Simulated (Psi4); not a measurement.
**CF2NSi: geometry relaxation (part 1 of 2)**

System: CF2NSi, multiplicity 2, SMILES N#C[Si](F)F.
Method: MP2/def2-SVPD, UHF (Psi4 1.11).

The run did not end well. The geometry comes from this level: PBE0-D4/def2-TZVP.

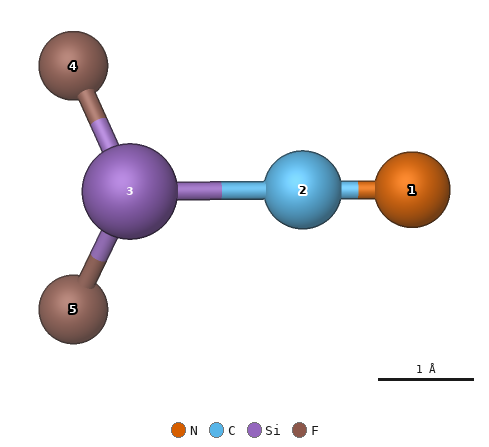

The starting structure (ball-and-stick view, seen on its broad side; atoms are numbered from 1 in the order of the input). Bond lengths as drawn: C–N 1.15 Å, C–Si 1.84 Å and F–Si 1.58 Å.

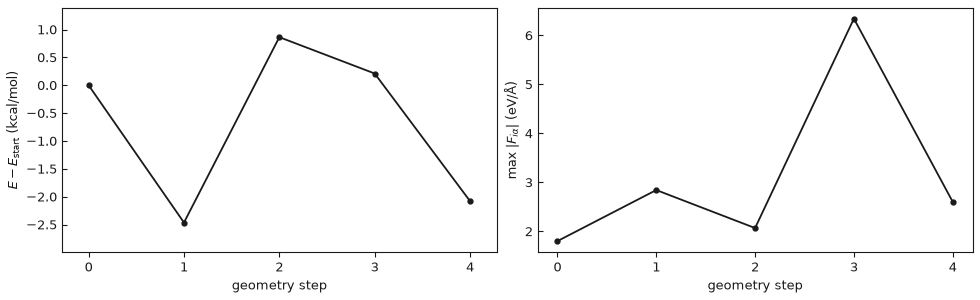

Progress of the relaxation, step by step (steps are counted from 0).

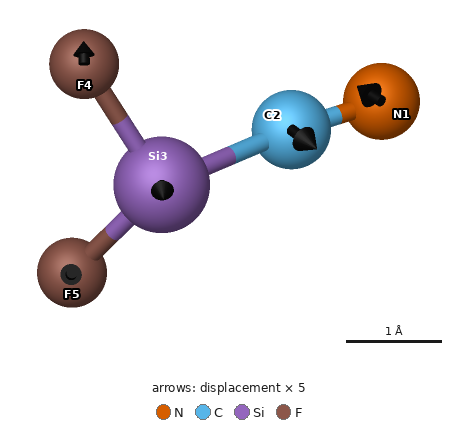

The starting structure with the displacements as black arrows, magnified 5 times (ball-and-stick view, seen at a tilt). The two geometries are laid on each other by the best rigid fit. The relaxation stopped without meeting its thresholds, so the last structure isn't shown to be converged. The energy falls by 2.08 kcal/mol in 4 geometry steps. The largest force component goes from 1.8 to 2.6 eV/Å. The largest move after the best rigid fit is that of C2, 0.093 Å. By element the largest moves are C 0.093 Å, N 0.079 Å, Si 0.058 Å, F 0.051 Å. Distances before and after: Si3–F4 1.580 → 1.630 Å, C2–Si3 1.842 → 1.869 Å. Among the angles that change: N1–C2–Si3 172.4° → 177.7°. (Atoms are counted from 1 in the order of the input.)

The input that produced these results follows, with the program's output.

The input (input.in):
```
memory 1.6 GB

molecule {
  0 2
  N      1.426100    -1.103800     1.364300
  C      0.743000    -0.566400     0.607500
  Si    -0.192800     0.214100    -0.773500
  F     -1.655600    -0.382400    -0.757500
  F     -0.270900     1.764900    -0.482300
  symmetry c1
}

set reference uhf
set num_frozen_docc 9
set soscf true
set soscf_start_convergence 0.001
set maxiter 100

e = opt("mp2/def2-SVPD")
print_variables()
```

Launched with:
```bash
psi4 -n 1 input.in input.out
```

The program's output:
```
Psi4 1.11 release

gradient() will perform analytic gradient computation.
    For method 'MP2', SCF Algorithm Type (re)set to DISK_DF.

   => Loading Basis Set <=

    Name: DEF2-SVPD
    Role: ORBITAL
    Keyword: BASIS

         ---------------------------------------------------------
                                   SCF
                              UHF Reference
                        1 Threads,   1525 MiB Core
         ---------------------------------------------------------

  ==> Geometry <==

    Molecular point group: c1
    Full point group: C1

    Geometry (in Angstrom), charge = 0, multiplicity = 2:

       Center              X                  Y                   Z               Mass
    ------------   -----------------  -----------------  -----------------  -----------------
         N            1.568620617295    -1.212542188367     1.568699127262    14.003074004430
         C            0.885520617295    -0.675142188367     0.811899127262    12.000000000000
         SI          -0.050279382705     0.105357811633    -0.569100872738    27.976926534650
         F           -1.513079382705    -0.491142188367    -0.553100872738    18.998403162730
         F           -0.128379382705     1.656157811633    -0.277900872738    18.998403162730

  Running in c1 symmetry.

  Rotational constants: A =      0.24109  B =      0.10108  C =      0.07582 [cm^-1]
  Rotational constants: A =   7227.81044  B =   3030.17757  C =   2273.13906 [MHz]
  Nuclear repulsion =  200.026103011271232

  Charge       = 0
  Multiplicity = 2
  Electrons    = 45
  Nalpha       = 23
  Nbeta        = 22

  ==> Algorithm <==

  SCF Algorithm Type is DISK_DF.
  DIIS enabled.
  MOM disabled.
  Fractional occupation disabled.
  Guess Type is SAD.
  Energy threshold   = 1.00e-10
  Density threshold  = 1.00e-10
  Integral threshold = 1.00e-12

  ==> Primary Basis <==

  Basis Set: DEF2-SVPD
    Blend: DEF2-SVPD
    Number of shells: 44
    Number of basis functions: 110
    Number of Cartesian functions: 120
    Spherical Harmonics?: true
    Max angular momentum: 2

   => Loading Basis Set <=

    Name: (DEF2-SVPD AUX)
    Role: JKFIT
    Keyword: DF_BASIS_SCF

  ==> Integral Setup <==

  ==> DiskDFJK: Density-Fitted J/K Matrices <==

    J tasked:                  Yes
    K tasked:                  Yes
    wK tasked:                  No
    Integrals threads:           1
    Memory [MiB]:             1144
    Algorithm:                Core
    Integral Cache:           SAVE
    Schwarz Cutoff:          1E-12
    Fitting Condition:       1E-10

   => Auxiliary Basis Set <=

  Basis Set: (DEF2-SVPD AUX)
    Blend: DEF2-UNIVERSAL-JKFIT
    Number of shells: 138
    Number of basis functions: 434
    Number of Cartesian functions: 523
    Spherical Harmonics?: true
    Max angular momentum: 4

  Minimum eigenvalue in the overlap matrix is 3.6342389113E-04.
  Reciprocal condition number of the overlap matrix is 5.2604722012E-05.
    Using symmetric orthogonalization.

  ==> Pre-Iterations <==

  SCF Guess: Superposition of Atomic Densities via on-the-fly atomic UHF (no occupation information).

   -------------------------
    Irrep   Nso     Nmo
   -------------------------
     A        110     110
   -------------------------
    Total     110     110
   -------------------------

  ==> Iterations <==

                           Total Energy        Delta E     RMS |[F,P]|

   @DF-UHF iter SAD:  -578.59591755464703   -5.78596e+02   0.00000e+00
   @DF-UHF iter   1:  -579.73526085099547   -1.13934e+00   4.77559e-03 DIIS/ADIIS
   @DF-UHF iter   2:  -579.81805575968792   -8.27949e-02   3.75542e-03 DIIS/ADIIS
   @DF-UHF iter   3:  -579.88704850541740   -6.89927e-02   6.02782e-04 DIIS/ADIIS
   @DF-UHF iter   4:  -579.89140172309817   -4.35322e-03   3.03829e-04 SOSCF, nmicro=5
   @DF-UHF iter   5:  -579.89288172989211   -1.48001e-03   2.60674e-05 SOSCF, nmicro=5
   @DF-UHF iter   6:  -579.89289582749905   -1.40976e-05   1.27639e-05 SOSCF, nmicro=5
   @DF-UHF iter   7:  -579.89290025004038   -4.42254e-06   9.22482e-06 SOSCF, nmicro=5
   @DF-UHF iter   8:  -579.89290261242479   -2.36238e-06   6.73351e-06 SOSCF, nmicro=5
   @DF-UHF iter   9:  -579.89290392938824   -1.31696e-06   5.09538e-06 SOSCF, nmicro=5
[... 28 lines of further cycles ...]
   @DF-UHF iter  38:  -579.89290561840892    2.27374e-13   1.20888e-09 SOSCF, nmicro=5
   @DF-UHF iter  39:  -579.89290561840869    2.27374e-13   8.96782e-10 SOSCF, nmicro=5
   @DF-UHF iter  40:  -579.89290561840869    0.00000e+00   6.76947e-10 SOSCF, nmicro=5
   @DF-UHF iter  41:  -579.89290561840903   -3.41061e-13   5.02077e-10 SOSCF, nmicro=5
   @DF-UHF iter  42:  -579.89290561840858    4.54747e-13   3.79057e-10 SOSCF, nmicro=5
   @DF-UHF iter  43:  -579.89290561840869   -1.13687e-13   2.81080e-10 SOSCF, nmicro=5
   @DF-UHF iter  44:  -579.89290561840949   -7.95808e-13   2.12245e-10 SOSCF, nmicro=5
   @DF-UHF iter  45:  -579.89290561840892    5.68434e-13   1.57352e-10 SOSCF, nmicro=5
   @DF-UHF iter  46:  -579.89290561840880    1.13687e-13   1.18839e-10 SOSCF, nmicro=5
   @DF-UHF iter  47:  -579.89290561840892   -1.13687e-13   8.80849e-11 SOSCF, nmicro=conv
  Energy and wave function converged.

  ==> Post-Iterations <==

   @Spin Contamination Metric:   9.302780078E-03
   @S^2 Expected:                7.500000000E-01
   @S^2 Observed:                7.593027801E-01
   @S   Expected:                5.000000000E-01
   @S   Observed:                5.000000000E-01

    Orbital Energies [Eh]
    ---------------------

    Alpha Occupied:

       1A    -68.927436     2A    -26.344398     3A    -26.344378
       4A    -15.624948     5A    -11.291838     6A     -6.283519
       7A     -4.398086     8A     -4.392287     9A     -4.390966
      10A     -1.637228    11A     -1.617162    12A     -1.245324
      13A     -0.870882    14A     -0.775504    15A     -0.773364
      16A     -0.746169    17A     -0.715716    18A     -0.698580
      19A     -0.694449    20A     -0.596161    21A     -0.526365
      22A     -0.515884    23A     -0.429241

    Alpha Virtual:

      24A      0.061882    25A      0.071171    26A      0.094770
      27A      0.138119    28A      0.158913    29A      0.170846
      30A      0.176362    31A      0.187916    32A      0.220088
      33A      0.242990    34A      0.245179    35A      0.272784
      36A      0.289190    37A      0.292499    38A      0.302343
      39A      0.302434    40A      0.323063    41A      0.346418
      42A      0.351431    43A      0.373176    44A      0.389729
      45A      0.410508    46A      0.446196    47A      0.477422
      48A      0.499374    49A      0.516042    50A      0.547202
      51A      0.581221    52A      0.582387    53A      0.614164
      54A      0.621365    55A      0.679622    56A      0.680015
      57A      0.716671    58A      0.746637    59A      0.765505
      60A      0.781627    61A      0.797120    62A      0.798858
      63A      0.825137    64A      0.846312    65A      0.860175
      66A      0.915978    67A      0.940925    68A      1.002786
      69A      1.016079    70A      1.023032    71A      1.082309
      72A      1.106875    73A      1.122057    74A      1.131443
      75A      1.175736    76A      1.176819    77A      1.270855
      78A      1.328796    79A      1.424061    80A      1.484963
      81A      1.488853    82A      1.715761    83A      1.755581
      84A      1.766344    85A      1.834890    86A      1.892964
      87A      2.032880    88A      2.042645    89A      2.045797
      90A      2.065810    91A      2.121795    92A      2.125308
      93A      2.317736    94A      2.480478    95A      2.750466
      96A      2.751793    97A      3.036644    98A      3.233660
      99A      3.248665   100A      3.670007   101A      3.671057
     102A      3.673190   103A      3.689156   104A      3.702758
     105A      3.722586   106A      3.735649   107A      3.743610
     108A      3.834075   109A      3.907969   110A      4.025707

    Beta Occupied:

       1A    -68.920337     2A    -26.340905     3A    -26.340887
       4A    -15.620399     5A    -11.291263     6A     -6.271636
       7A     -4.387639     8A     -4.386324     9A     -4.377610
      10A     -1.627539    11A     -1.607557    12A     -1.235770
      13A     -0.848746    14A     -0.765324    15A     -0.760161
      16A     -0.724727    17A     -0.701614    18A     -0.691405
      19A     -0.689990    20A     -0.584263    21A     -0.511754
      22A     -0.508813

    Beta Virtual:

      23A     -0.003385    24A      0.080860    25A      0.090327
      26A      0.114599    27A      0.161899    28A      0.171309
      29A      0.175432    30A      0.183410    31A      0.195182
      32A      0.227496    33A      0.247097    34A      0.248046
      35A      0.276653    36A      0.295412    37A      0.300783
      38A      0.306923    39A      0.310523    40A      0.333478
      41A      0.362258    42A      0.365569    43A      0.377673
      44A      0.397556    45A      0.414063    46A      0.456108
      47A      0.480925    48A      0.503814    49A      0.520222
      50A      0.564413    51A      0.592137    52A      0.593099
      53A      0.628453    54A      0.637331    55A      0.682145
      56A      0.689616    57A      0.726852    58A      0.753647
      59A      0.776734    60A      0.799678    61A      0.800336
      62A      0.813860    63A      0.828891    64A      0.848516
      65A      0.862978    66A      0.930449    67A      0.943838
      68A      1.010580    69A      1.017119    70A      1.037203
      71A      1.091889    72A      1.112004    73A      1.135739
      74A      1.137216    75A      1.180128    76A      1.190879
      77A      1.281831    78A      1.330043    79A      1.429997
      80A      1.489502    81A      1.500210    82A      1.723918
      83A      1.757697    84A      1.770480    85A      1.841494
      86A      1.896527    87A      2.030205    88A      2.039910
      89A      2.046286    90A      2.066300    91A      2.127078
      92A      2.130323    93A      2.323243    94A      2.486588
      95A      2.761250    96A      2.762663    97A      3.041571
      98A      3.237092    99A      3.255231   100A      3.674783
     101A      3.675986   102A      3.676793   103A      3.691724
     104A      3.709269   105A      3.729138   106A      3.737805
     107A      3.746061   108A      3.838511   109A      3.912979
     110A      4.031424

    Final Occupation by Irrep:
              A
    DOCC [    22 ]
    SOCC [     1 ]
    NA   [    23 ]
    NB   [    22 ]

  @DF-UHF Final Energy:  -579.89290561840892

   => Energetics <=

    Nuclear Repulsion Energy =            200.0261030112712319
    One-Electron Energy =               -1200.8034682223401433
    Two-Electron Energy =                 420.8844595926598799
    Total Energy =                       -579.8929056184090314

  UHF NO Occupations:
  HONO-2 :   21  A 1.9995976
  HONO-1 :   22  A 1.9962464
  HONO-0 :   23  A 1.0000000
  LUNO+0 :   24  A 0.0037536
  LUNO+1 :   25  A 0.0004024
  LUNO+2 :   26  A 0.0002259
  LUNO+3 :   27  A 0.0000946

Computation Completed

Properties will be evaluated at   0.000000,   0.000000,   0.000000 [a0]

Properties computed using the SCF density matrix

 Multipole Moments:

 ------------------------------------------------------------------------------------
     Multipole            Electronic (a.u.)      Nuclear  (a.u.)        Total (a.u.)
 ------------------------------------------------------------------------------------

 L = 1.  Multiply by 2.5417464519 to convert [e a0] to [Debye]
 Dipole X            :         -1.6967060            1.5428249           -0.1538811
 Dipole Y            :          1.3156308           -1.0932037            0.2224272
 Dipole Z            :         -1.7285158            0.7669656           -0.9615502
 Magnitude           :                                                    0.9988654

 ------------------------------------------------------------------------------------

	total time  =         37 seconds =       0.62 minutes
  Constructing Basis Sets for DFOCC...

   => Loading Basis Set <=

    Name: (DEF2-SVPD AUX)
    Role: RIFIT
    Keyword: DF_BASIS_CC

  Module DFOCC Options:
  ----------------------------------------------------------------------------
  ACTIVE                        => (empty)
  BASIS_RELATIVISTIC            => (empty)
  BENCH                         => (empty)
  CC_DIIS_MAX_VECS              => (empty)
  CC_DIIS_MIN_VECS              => (empty)
  CC_LAMBDA                     => (empty)
  CC_MAXITER                    => (empty)
  CC_TYPE                       => (empty)
  CHOLESKY                      => (empty)
  CHOLESKY_TOLERANCE            => (empty)
  CI_TYPE                       => (empty)
  COMPUT_S2                     => (empty)
  CUBEPROP_BASIS_FUNCTIONS      => (empty)
  CUBEPROP_FILEPATH             => (empty)
  CUBEPROP_ISOCONTOUR_THRESHOLD => (empty)
  CUBEPROP_ORBITALS             => (empty)
  CUBEPROP_TASKS                => (empty)
  CUBIC_BASIS_TOLERANCE         => (empty)
  CUBIC_BLOCK_MAX_POINTS        => (empty)
  CUBIC_GRID_OVERAGE            => (empty)
  CUBIC_GRID_SPACING            => (empty)
  CUTOFF                        => (empty)
  DDX                           => (empty)
  DEBUG                         => (empty)
  DERTYPE                       => FIRST           !
  DF_BASIS_CC                   => (empty)
  DIE_IF_NOT_CONVERGED          => (empty)
  DKH_ORDER                     => (empty)
  DOCC                          => (empty)
  DO_DIIS                       => (empty)
  DO_LEVEL_SHIFT                => (empty)
  DO_SCS                        => FALSE           !
  DO_SOS                        => FALSE           !
  E3_SCALE                      => (empty)
  EKT_IP                        => (empty)
  EXTERNAL_POTENTIAL_SYMMETRY   => (empty)
  E_CONVERGENCE                 => 1e-08           !
  FREEZE_CORE                   => (empty)
  FREEZE_CORE_POLICY            => (empty)
  FROZEN_DOCC                   => (empty)
  FROZEN_UOCC                   => (empty)
  HESS_TYPE                     => (empty)
  INTEGRAL_CUTOFF               => (empty)
  INTEGRAL_PACKAGE              => (empty)
  LEVEL_SHIFT                   => (empty)
  LINEQ_SOLVER                  => (empty)
  LITERAL_CFOUR                 => (empty)
  LS_THC_BASIS_TOLERANCE        => (empty)
  LS_THC_DF                     => (empty)
  LS_THC_PRUNING_SCHEME         => (empty)
  LS_THC_RADIAL_POINTS          => (empty)
  LS_THC_SPHERICAL_POINTS       => (empty)
  LS_THC_S_EPSILON              => (empty)
  LS_THC_WEIGHTS_TOLERANCE      => (empty)
  MAT_NUM_COLUMN_PRINT          => (empty)
  MAX_MOGRAD_CONVERGENCE        => (empty)
  MAX_RADIAL_MOMENT             => (empty)
  MBIS_D_CONVERGENCE            => (empty)
  MBIS_MAXITER                  => (empty)
  MBIS_PRUNING_SCHEME           => (empty)
  MBIS_RADIAL_POINTS            => (empty)
  MBIS_SPHERICAL_POINTS         => (empty)
  MOLDEN_WITH_VIRTUAL           => (empty)
  MOLDEN_WRITE                  => (empty)
  MO_DIIS_NUM_VECS              => (empty)
  MO_MAXITER                    => (empty)
  MO_STEP_MAX                   => (empty)
  MP2_AMP_TYPE                  => (empty)
  MP2_OS_SCALE                  => (empty)
  MP2_SOS_SCALE                 => (empty)
  MP2_SOS_SCALE2                => (empty)
  MP2_SS_SCALE                  => (empty)
  MP2_TYPE                      => (empty)
  MP_TYPE                       => (empty)
  NAT_ORBS                      => FALSE           !
  NUM_FROZEN_DOCC               => 9               !
  NUM_FROZEN_UOCC               => (empty)
  NUM_GPUS                      => (empty)
  OCC_ORBS_PRINT                => (empty)
  OEPROP                        => (empty)
  OO_SCALE                      => (empty)
  OPT_METHOD                    => (empty)
  ORBITAL_OPTIMIZER_PACKAGE     => (empty)
[... cut ...]
  HONO-2 :   21  A 1.9992056
  HONO-1 :   22  A 1.9989181
  HONO-0 :   23  A 1.0000000
  LUNO+0 :   24  A 0.0010819
  LUNO+1 :   25  A 0.0007944
  LUNO+2 :   26  A 0.0001867
  LUNO+3 :   27  A 0.0001186

Computation Completed

Properties will be evaluated at   0.000000,   0.000000,   0.000000 [a0]

Properties computed using the SCF density matrix

 Multipole Moments:

 ------------------------------------------------------------------------------------
     Multipole            Electronic (a.u.)      Nuclear  (a.u.)        Total (a.u.)
 ------------------------------------------------------------------------------------

 L = 1.  Multiply by 2.5417464519 to convert [e a0] to [Debye]
 Dipole X            :         -1.5573313            1.5583651            0.0010338
 Dipole Y            :          1.2419663           -1.0934292            0.1485371
 Dipole Z            :         -1.8547821            0.6906006           -1.1641816
 Magnitude           :                                                    1.1736196

 ------------------------------------------------------------------------------------

	total time  =         52 seconds =       0.87 minutes
  Constructing Basis Sets for DFOCC...
```

Run time: the Psi4 run behind this (5 atoms in its input) lasted 6.4 min of wall time on one thread of Intel Xeon Platinum 8259CL (Skylake/Cascade Lake). The host was shared with other jobs, which can slow a run.
